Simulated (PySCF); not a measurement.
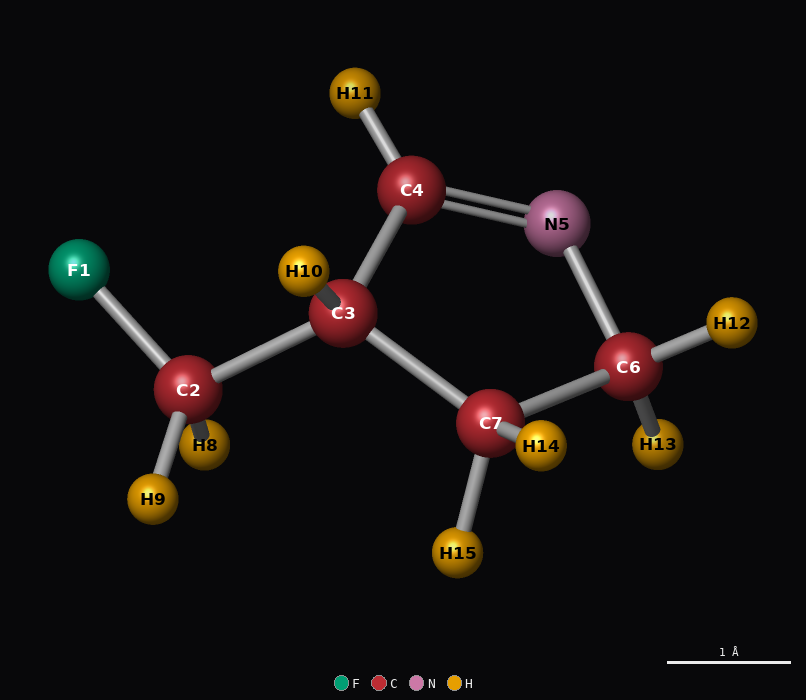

Orthographic view with a scale bar. Geometry: a distorted geometry made from a computed GFN2-xTB structure, not a minimum.

Write Cartesian coordinates in Å in the frame of the picture: x to the right, y up, z towards the viewer, origin at the mean of the atomic positions.

```xyz
15
C5H8FN
F   -2.67   0.66  -0.25
C   -1.78  -0.32  -0.08
C   -0.52   0.30   0.56
C    0.04   1.31  -0.52
N    1.23   1.03  -0.94
C    1.81  -0.14  -0.36
C    0.68  -0.60   0.64
H   -1.65  -0.77  -1.08
H   -2.07  -1.22   0.54
H   -0.84   0.64   1.53
H   -0.42   2.10  -0.96
H    2.65   0.22   0.15
H    2.05  -0.77  -1.24
H    1.10  -0.78   1.59
H    0.41  -1.65   0.43
```

Time and hardware: the PBE0/pcSseg-1 NMR shielding run behind this (15 atoms in its input) took 11 s (wall time) on one thread (processor not recorded).
